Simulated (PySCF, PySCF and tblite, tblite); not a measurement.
**C₆H₇FOS: a path driven as ring inversion, and NMR exchange**

How fast is ring inversion in C₆H₇FOS (`F/C1=C/O/C=C\CCS1`), and when do the exchanging lines merge?

Programs: PySCF 2.14.0 with density-fitted response routines of our own, and tblite 0.8.0. All values are computed, except where a source is named. Atoms count from 0 throughout.

## 1. The molecule as given

16 atoms, charge 0, multiplicity 1; geometry from: force field or distance geometry start.

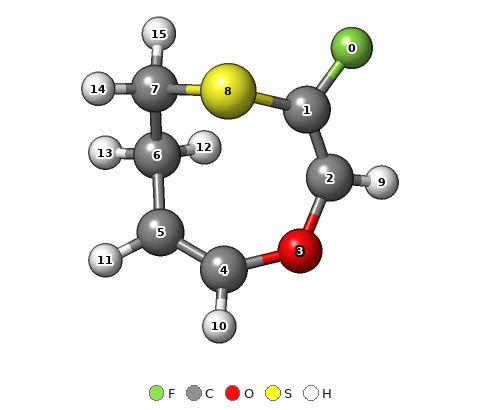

The starting geometry (fluorine green, carbon grey, oxygen red, sulfur yellow, hydrogen white), atoms numbered.

## 2. GFN2-xTB relaxation, start minimum

What the job is given:

```
{"job": {"xc": "GFN2-xTB", "basis": "xTB", "kind": "relax"}, "charge": 0, "multiplicity": 1}
F      2.536800    -1.620800     0.670000
C      1.724500    -0.771400    -0.035300
C      1.878400     0.531700     0.224000
O      1.265300     1.649000    -0.323900
C     -0.050900     1.747200    -0.671600
C     -1.133800     1.030100    -0.332500
C     -1.173100    -0.151000     0.582500
C     -0.875800    -1.476000    -0.119000
S      0.636900    -1.490000    -1.144800
H      2.623400     0.869300     0.923600
H     -0.145400     2.600200    -1.346600
H     -2.086600     1.318100    -0.764900
H     -0.507900    -0.008800     1.451100
H     -2.172000    -0.209100     1.027500
H     -1.720400    -1.727800    -0.782900
H     -0.807000    -2.281500     0.631400
```

Started as:

```bash
> OMP_NUM_THREADS=1 python ens_run.py task.json out
```

One launch serves the whole session.

Output:

```text
step      E/eV     max force
  0    -772.72372    1.370
  1    -772.80440    0.699
  2    -772.82460    0.634
  3    -772.83748    0.338
  4    -772.84936    0.227
  5    -772.85433    0.180
  6    -772.85710    0.150
  7    -772.86001    0.144
  8    -772.86331    0.156
  9    -772.86700    0.165
 10    -772.87057    0.155
 11    -772.87360    0.139
 12    -772.87616    0.146
 13    -772.87868    0.166
 14    -772.88118    0.160
 15    -772.88338    0.119
 16    -772.88519    0.105
 17    -772.88677    0.110
 18    -772.88825    0.106
 19    -772.88977    0.094
 20    -772.89123    0.080
 21    -772.89235    0.071
 22    -772.89299    0.061
 23    -772.89338    0.052
 24    -772.89375    0.041
 25    -772.89414    0.052
 26    -772.89446    0.039
 27    -772.89466    0.035
 28    -772.89480    0.031
 29    -772.89494    0.033
 30    -772.89510    0.037
 31    -772.89525    0.034
 32    -772.89540    0.041
 33    -772.89558    0.042
 34    -772.89581    0.041
 35    -772.89604    0.040
 36    -772.89619    0.024
 37    -772.89628    0.025
 38    -772.89634    0.020
 39    -772.89640    0.021
 40    -772.89645    0.017
 41    -772.89649    0.017
 42    -772.89652    0.018
 43    -772.89657    0.016
 44    -772.89662    0.020
 45    -772.89668    0.021
 46    -772.89674    0.025
 47    -772.89680    0.022
 48    -772.89687    0.023
 49    -772.89693    0.023
 50    -772.89698    0.017
 51    -772.89702    0.018
 52    -772.89704    0.013
 53    -772.89706    0.011
 54    -772.89707    0.009
 55    -772.89708    0.007
 56    -772.89709    0.007
 57    -772.89710    0.006
 58    -772.89711    0.007
 59    -772.89712    0.006
 60    -772.89712    0.004
 61    -772.89712    0.004
 62    -772.89713    0.003
 63    -772.89713    0.002
```

Wall time 0.42 s (1 thread of Arm Neoverse V1, shared host).

The energy fell by 0.173 eV, and the atoms moved 0.12 Å (root mean square).

## 3. Relaxed scan, ring torsion 6 driven

What the job is given:

```
{"job": {"xc": "GFN2-xTB", "basis": "xTB", "coordinate": [["t", [6, 7, 8, 1], 1.0]], "kind": "drive"}, "charge": 0, "multiplicity": 1}
F      2.553079    -1.597550     0.498590
C      1.702478    -0.702621    -0.067025
C      1.838671     0.570242     0.306793
O      1.200946     1.678520    -0.108613
C     -0.039991     1.693492    -0.688884
C     -1.120312     0.995582    -0.362501
C     -1.169153    -0.129394     0.623776
C     -0.927404    -1.463586    -0.081902
S      0.537555    -1.406939    -1.187551
H      2.633893     0.817773     1.002181
H     -0.089854     2.489505    -1.420015
H     -2.024786     1.194082    -0.915491
H     -0.421034     0.016526     1.405699
H     -2.150563    -0.165547     1.100473
H     -1.751145    -1.709032    -0.749744
H     -0.779978    -2.272110     0.632803
```

Output:

```text
point  coordinate     E/eV
  0     35.800     -772.86342
  1     21.900     -772.78634
  2      7.800     -772.70010
  3     -6.500     -772.63030
  4    -20.900     -772.58794
  5    -35.000     -772.56589
  6    -49.300     -772.64263
```

Run time: 2.1 s. Hardware: 1 thread of Arm Neoverse V1, shared host.

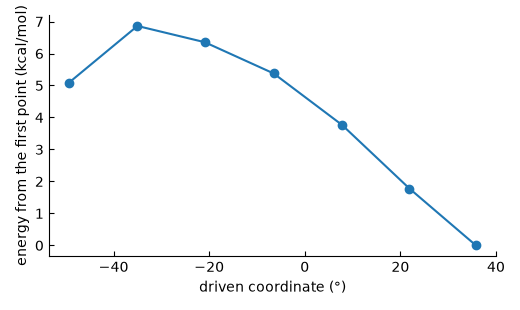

Energy along the scan.

## 4. Relaxed scan, ring torsion 5 driven

What the job is given:

```
{"job": {"xc": "GFN2-xTB", "basis": "xTB", "coordinate": [["t", [5, 6, 7, 8], 1.0]], "kind": "drive"}, "charge": 0, "multiplicity": 1}
F      2.794371    -1.089510     1.200115
C      1.817875    -0.804241     0.317519
C      1.757145     0.436096    -0.164168
O      0.920421     0.849140    -1.168027
C     -0.187485     1.572394    -0.770189
C     -1.128444     1.130418     0.052492
C     -1.179788    -0.240600     0.662309
C     -0.812442    -1.341145    -0.342312
S      0.776539    -2.178236     0.005239
H      2.433115     1.187916     0.233516
H     -0.245781     2.545497    -1.241788
H     -1.947870     1.793026     0.281742
H     -0.516162    -0.293399     1.531115
H     -2.192672    -0.417173     1.026756
H     -0.776536    -0.956181    -1.359689
H     -1.529335    -2.160493    -0.305031
```

Output:

```text
point  coordinate     E/eV
  0     98.900     -772.60527
  1     86.000     -772.50930
  2     70.500     -772.80053
  3     57.700     -772.87808
  4     45.100     -772.89421
  5     32.300     -772.84888
  6     19.100     -772.76685
  7      5.500     -772.68789
  8     -8.300     -772.65084
  9    -22.000     -772.66094
 10    -35.300     -772.68672
 11    -48.400     -772.69989
```

It took 3.7 s on 1 thread of Arm Neoverse V1, shared host.

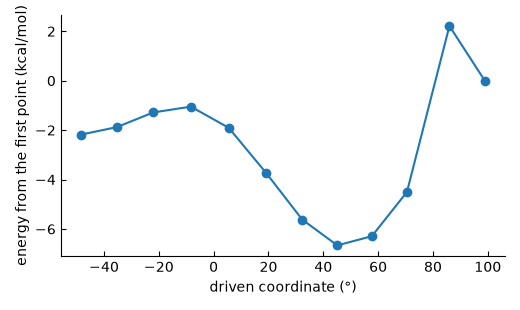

Energy along the scan.

## 5. Relaxed scan, ring torsion 6 driven

What the job is given:

```
{"job": {"xc": "GFN2-xTB", "basis": "xTB", "coordinate": [["t", [6, 7, 8, 1], 1.0]], "kind": "drive"}, "charge": 0, "multiplicity": 1}
F      2.871986    -1.475537    -0.991234
C      1.789554    -0.811384    -0.539394
C      1.986401     0.290284     0.186072
O      1.001241     1.095199     0.684786
C      0.075717     1.576001    -0.228317
C     -1.151968     1.111872    -0.390540
C     -1.744072    -0.103013     0.257334
C     -0.737237    -1.221104     0.501219
S      0.273877    -1.580932    -0.991208
H      2.991396     0.573440     0.474245
H      0.431629     2.431736    -0.793576
H     -1.796357     1.642786    -1.074559
H     -2.194142     0.172591     1.216318
H     -2.541760    -0.477357    -0.387298
H     -1.255658    -2.152360     0.727127
H     -0.049505    -0.989747     1.309765
```

Output:

```text
point  coordinate     E/eV
  0     91.000     -772.65066
  1     76.400     -772.62576
  2     62.100     -772.62593
  3     48.300     -772.64384
  4     34.600     -772.63267
  5     20.700     -772.60219
  6      6.000     -772.63365
  7     -8.200     -772.70049
  8    -22.200     -772.78790
  9    -35.900     -772.86425
 10    -49.300     -772.89658
```

Run time: 3.6 s. Hardware: 1 thread of Arm Neoverse V1, shared host.

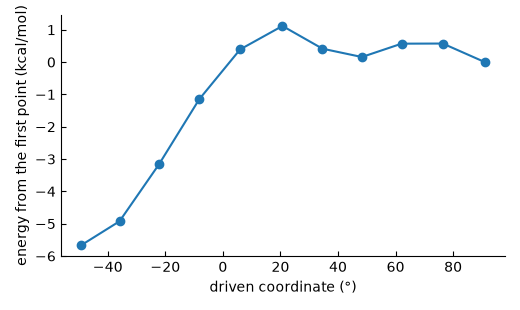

Energy along the scan.

## 6. Nudged elastic band, leg 1

What the job is given:

```
{"job": {"xc": "GFN2-xTB", "basis": "xTB", "kind": "neb"}, "charge": 0, "multiplicity": 1}
F      2.553079    -1.597550     0.498590
C      1.702478    -0.702621    -0.067025
C      1.838671     0.570242     0.306793
O      1.200946     1.678520    -0.108613
C     -0.039991     1.693492    -0.688884
C     -1.120312     0.995582    -0.362501
C     -1.169153    -0.129394     0.623776
C     -0.927404    -1.463586    -0.081902
S      0.537555    -1.406939    -1.187551
H      2.633893     0.817773     1.002181
H     -0.089854     2.489505    -1.420015
H     -2.024786     1.194082    -0.915491
H     -0.421034     0.016526     1.405699
H     -2.150563    -0.165547     1.100473
H     -1.751145    -1.709032    -0.749744
H     -0.779978    -2.272110     0.632803
```

Output:

```text
image   E - E0 / eV
  0       0.0000
  1       0.0613
  2       0.1699
  3       0.2405
  4       0.2481
  5       0.2169
  6       0.1968
```

It took 1.9 s on 1 thread of Arm Neoverse V1, shared host; peak memory 0.2 GiB.

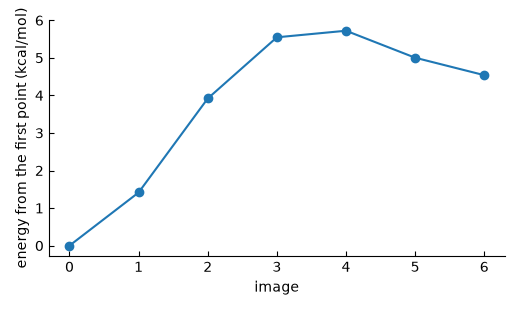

Energy along the band.

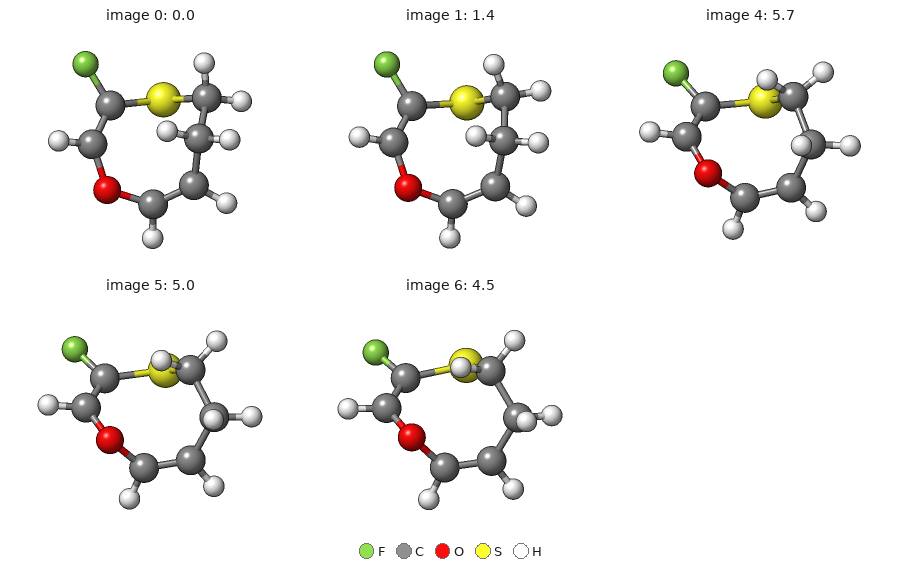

Images along the band, with energies in kcal/mol.

## 7. Saddle search, leg 1

What the job is given:

```
{"job": {"xc": "GFN2-xTB", "basis": "xTB", "kind": "saddle"}, "charge": 0, "multiplicity": 1}
F      2.873423    -1.531484    -0.576137
C      1.787360    -0.734715    -0.438402
C      1.932628     0.374902     0.285864
O      1.021649     1.339714     0.545697
C      0.041560     1.621139    -0.390934
C     -1.160985     1.071079    -0.434479
C     -1.625618    -0.068271     0.421862
C     -0.767167    -1.339340     0.285415
S      0.330270    -1.384669    -1.186345
H      2.875103     0.553734     0.789139
H      0.321925     2.415784    -1.073346
H     -1.847641     1.440014    -1.179014
H     -1.605584     0.242047     1.469630
H     -2.656286    -0.303005     0.158343
H     -1.401967    -2.216437     0.174805
H     -0.118671    -1.480492     1.147903
```

Output:

```text
step      E/eV     max force
  0    -772.64903   0.0597
  1    -772.65020   0.0837
  2    -772.65066   0.0238
  3    -772.65070   0.0014
lowest wavenumbers (cm-1): -101.6 100.5 160.1 201.4 228.0 308.6
```

Wall time 2.4 s (1 thread of Arm Neoverse V1, shared host); peak memory 0.2 GiB.

Point group C1; 1 imaginary mode, 102i cm⁻¹, carried by C6, C7, H12, H13. Steps downhill from it reached both ends.

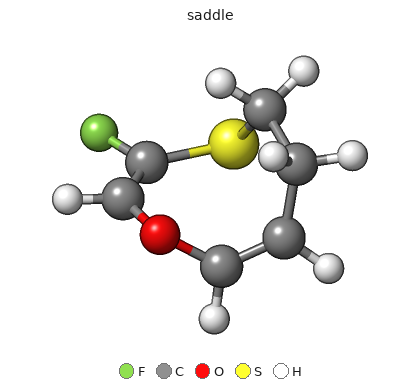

The saddle point.

## 8. Nudged elastic band, leg 2

What the job is given:

```
{"job": {"xc": "GFN2-xTB", "basis": "xTB", "kind": "neb"}, "charge": 0, "multiplicity": 1}
F      2.871986    -1.475537    -0.991234
C      1.789554    -0.811384    -0.539394
C      1.986401     0.290284     0.186072
O      1.001241     1.095199     0.684786
C      0.075717     1.576001    -0.228317
C     -1.151968     1.111872    -0.390540
C     -1.744072    -0.103013     0.257334
C     -0.737237    -1.221104     0.501219
S      0.273877    -1.580932    -0.991208
H      2.991396     0.573440     0.474245
H      0.431629     2.431736    -0.793576
H     -1.796357     1.642786    -1.074559
H     -2.194142     0.172591     1.216318
H     -2.541760    -0.477357    -0.387298
H     -1.255658    -2.152360     0.727127
H     -0.049505    -0.989747     1.309765
```

Output:

```text
image   E - E0 / eV
  0       0.0000
  1       0.0126
  2       0.0383
  3       0.0666
  4       0.0796
  5       0.0704
  6       0.0555
```

It took 2.9 s on 1 thread of Arm Neoverse V1, shared host; peak memory 0.2 GiB.

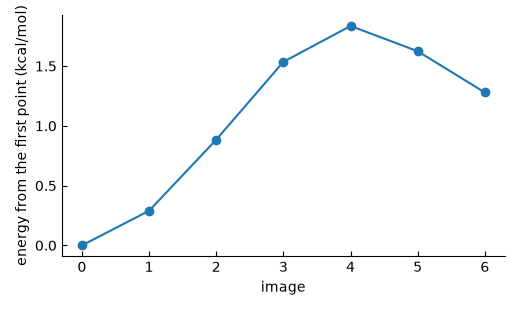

Energy along the band.

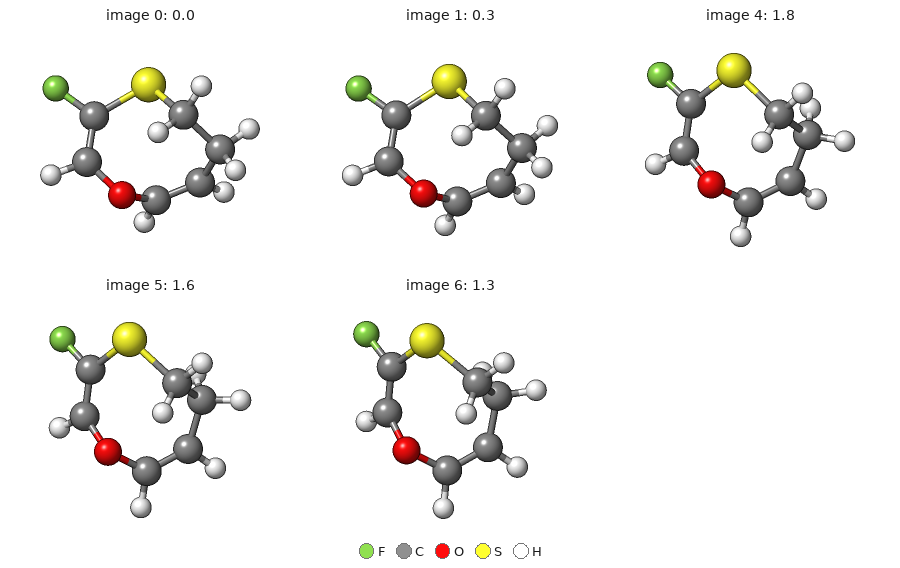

Images along the band, with energies in kcal/mol.

## 9. Saddle search, leg 2

What the job is given:

```
{"job": {"xc": "GFN2-xTB", "basis": "xTB", "kind": "saddle"}, "charge": 0, "multiplicity": 1}
F      2.584758    -1.559856    -1.396930
C      1.712442    -1.008964    -0.532324
C      1.918960     0.252549    -0.161351
O      1.144600     0.923866     0.753624
C      0.130209     1.675239     0.175290
C     -1.040062     1.192865    -0.208422
C     -1.553979    -0.212031    -0.117409
C     -0.782065    -1.163366     0.794541
S      0.482634    -2.167086    -0.061725
H      2.735953     0.810538    -0.609294
H      0.370451     2.727846     0.067355
H     -1.742484     1.892903    -0.637911
H     -2.583206    -0.151911     0.249748
H     -1.607161    -0.635937    -1.125921
H     -1.454292    -1.929986     1.181525
H     -0.316758    -0.646670     1.629203
```

Output:

```text
step      E/eV     max force
  0    -772.62074   0.0081
  1    -772.62115   0.0051
  2    -772.62115   0.0000
lowest wavenumbers (cm-1): -47.1 118.2 168.8 230.5 270.9 323.0
```

Wall time 2.4 s (1 thread of Arm Neoverse V1, shared host); peak memory 0.2 GiB.

Point group C1; 1 imaginary mode, 47i cm⁻¹, carried by S8, C6, F0, C4. Steps downhill from it reached both ends.

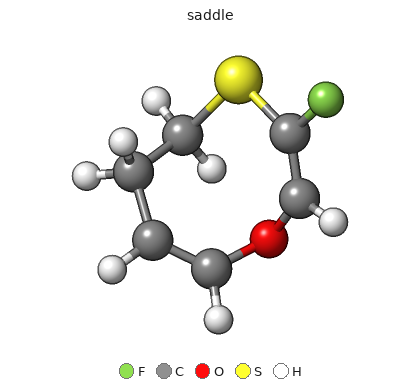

The saddle point.

## 10. Nudged elastic band, leg 3

What the job is given:

```
{"job": {"xc": "GFN2-xTB", "basis": "xTB", "kind": "neb"}, "charge": 0, "multiplicity": 1}
F      2.307737    -1.696374    -1.492954
C      1.611359    -1.086177    -0.514889
C      1.763618     0.229127    -0.370073
O      1.241974     0.972600     0.656402
C      0.122518     1.722228     0.350203
C     -1.025888     1.228404    -0.091233
C     -1.327351    -0.228073    -0.295946
C     -0.793537    -1.101398     0.847638
S      0.590378    -2.199291     0.372929
H      2.367563     0.770746    -1.092738
H      0.254921     2.777545     0.553887
H     -1.828322     1.921182    -0.289326
H     -2.409532    -0.349622    -0.359182
H     -0.913103    -0.569825    -1.249695
H     -1.551852    -1.804395     1.190329
H     -0.470913    -0.497083     1.693399
```

Output:

```text
image   E - E0 / eV
  0       0.0000
  1       0.0247
  2       0.0567
  3       0.0027
  4      -0.0975
  5      -0.2061
  6      -0.2523
```

It took 1.8 s on 1 thread of Arm Neoverse V1, shared host; peak memory 0.2 GiB.

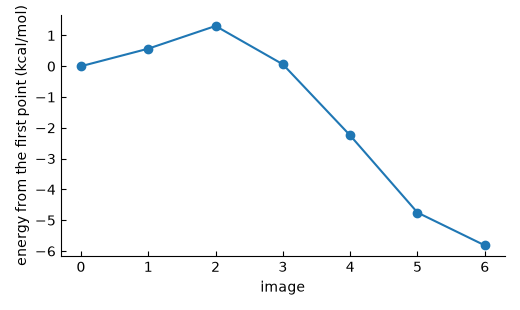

Energy along the band.

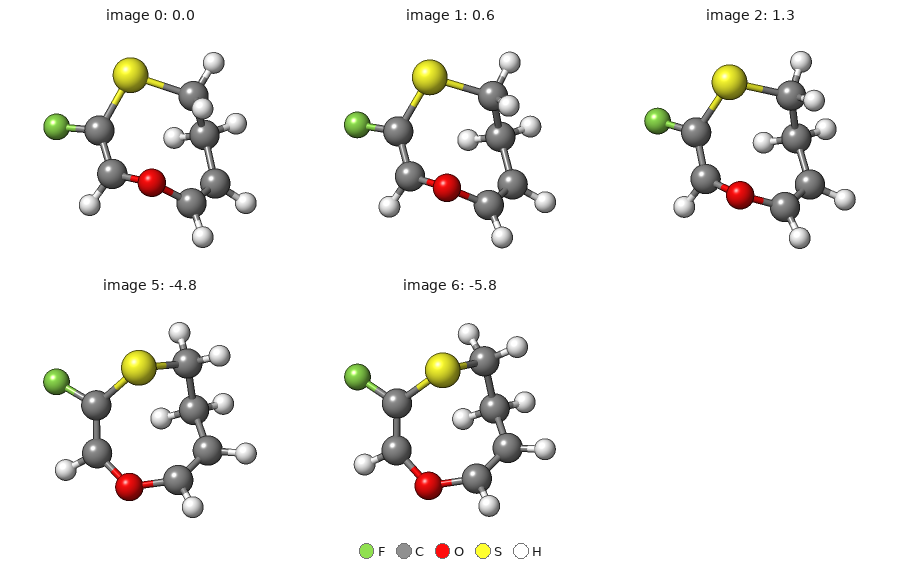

Images along the band, with energies in kcal/mol.

## 11. Saddle search, leg 3

What the job is given:

```
{"job": {"xc": "GFN2-xTB", "basis": "xTB", "kind": "saddle"}, "charge": 0, "multiplicity": 1}
F      2.110096    -1.854412    -1.400431
C      1.614764    -1.061296    -0.430783
C      1.758351     0.255496    -0.550394
O      1.434886     1.158580     0.421986
C      0.207339     1.762173     0.368441
C     -0.953404     1.222147     0.020358
C     -1.221586    -0.218535    -0.315031
C     -0.883706    -1.157543     0.844490
S      0.801812    -1.922329     0.862430
H      2.195952     0.673439    -1.452518
H      0.274153     2.791430     0.696141
H     -1.813363     1.872999     0.044827
H     -2.289351    -0.326046    -0.512172
H     -0.697997    -0.526555    -1.223399
H     -1.542408    -2.025517     0.827447
H     -0.995538    -0.644032     1.798607
```

Output:

```text
step      E/eV     max force
  0    -772.58819   0.0320
  1    -772.59440   0.1174
  2    -772.59146   0.0333
  3    -772.59402   0.0244
  4    -772.59534   0.0575
  5    -772.59490   0.0110
  6    -772.59550   0.0099
  7    -772.59558   0.0068
  8    -772.59558   0.0010
lowest wavenumbers (cm-1): -94.9 58.8 156.2 210.9 252.1 341.2
```

Run time: 3 s. Hardware: 1 thread of Arm Neoverse V1, shared host; peak memory 0.2 GiB.

Point group C1; 1 imaginary mode, 95i cm⁻¹, carried by C7, O3, S8, C5. Steps downhill from it reached both ends.

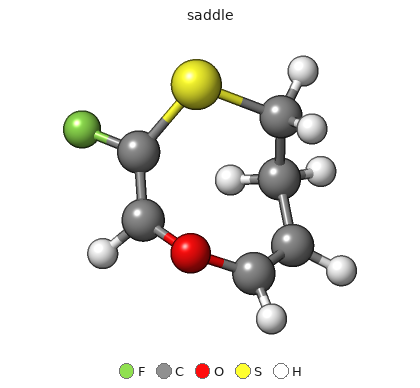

The saddle point.

(Continued in part 2 of 4.)
